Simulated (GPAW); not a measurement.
# Li chain with one Pt atom in line: current against bias, fitted and tested on a withheld row

System: Li chain with one Pt atom in line, 12 Li and 1 Pt in the cell. Cell as run: a = 9.000, b = 9.000, c = 37.566 Å, angles 90.0, 90.0, 90.0°, 13 atoms. From the study “Geometry or basis: what sets the conductance of a Li chain with one Pt atom in line”.

Method: GPAW LCAO, PAW setups; relaxation of the junction within the symmetry of its start, lead ends held; GPAW LCAO, PAW setups; Landauer transmission from Green's functions with principal layers (ASE), zero bias (GPAW 26.7.0). Settings shared by all rows: DZP basis, PBE, grid spacing 0.2 Å, smearing width 0.1 eV, energies (-2, 2, 0.025) eV, broadening 0.0001 eV, 1×1×2 SCF mesh, 13 k-points along the leads, period 8.85 Å, temperature 300 K. The leads kept an estimated spacing and the cell its length, so the junction may be under some tension or compression. The geometry comes from the orbital basis, which tends to overbind, and kept the symmetry of the start, so a structure of lower symmetry may lie lower. The run had no spin polarisation, so a magnetic state, which chains and small molecules with open shells often have, wasn't tested. Spin-orbit coupling is left out, which matters for the heavy atoms here. The currents use the zero-bias T(E) throughout, which holds only while the bias is small against the distance to the nearest feature.

Current through one cell, from the zero-bias transmission. not self-consistent under bias; the bias window is split evenly.

The table, with one value held back:

| bias (V) | current (μA) |
| --- | --- |
| 0.1 | 1.29 |
| 0.2 | 2.59 |
| 0.5 | 6.52 |
| 1 | 15.75 |
| 1.5 | ? |
| 2 | 26.52 |

**Question.** Fit the rows given and predict the current at bias = 1.5 V.

**Law.** With a transmission fixed at zero bias and a window split evenly, the current is odd in the bias: the first term is the conductance and the next ones follow the change of the transmission across the window. In symbols, I = c1 V + c3 V³ + c5 V⁵, with current in μA.

**Fit.** Least squares on 5 rows gives c1 = 12.1072, c3 = 4.7439 and c5 = -1.1139.

| bias (V) | computed | fit | computed − fit |
| --- | --- | --- | --- |
| 0.1 | 1.29 | 1.215 | 0.075 |
| 0.2 | 2.59 | 2.459 | 0.131 |
| 0.5 | 6.52 | 6.612 | -0.092 |
| 1 | 15.75 | 15.737 | 0.013 |
| 2 | 26.52 | 26.521 | -0.001 |

In this fit the linear term is a conductance of 0.156 G₀ (G₀ = 77.48 μS).

**Prediction.** At bias = 1.5 V the law predicts 25.713 μA. The computed value is 22.13 μA, 3.583 below the prediction (13.9 % of it). The row lies between fitted rows, so this is an interpolation. The miss is 45 times the rms residual of the fit, 0.079.

So the prediction fails: the law follows the fitted rows but not this one.

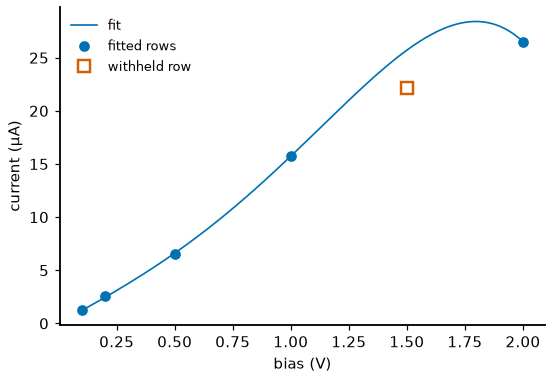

The rows, the fitted law and the withheld row.

Run time: 35 s on 1 thread of Arm Neoverse V2, shared host (GPAW, transmission, PBE, LCAO, Li12Pt, 13 atoms, k-mesh 1×1×2, basis dzp, transverse mesh 1×1).

[Hosts, paths, dates, database ids (printed as entryN), source tags and the programs' standing remarks are cut or masked in the printed files.]
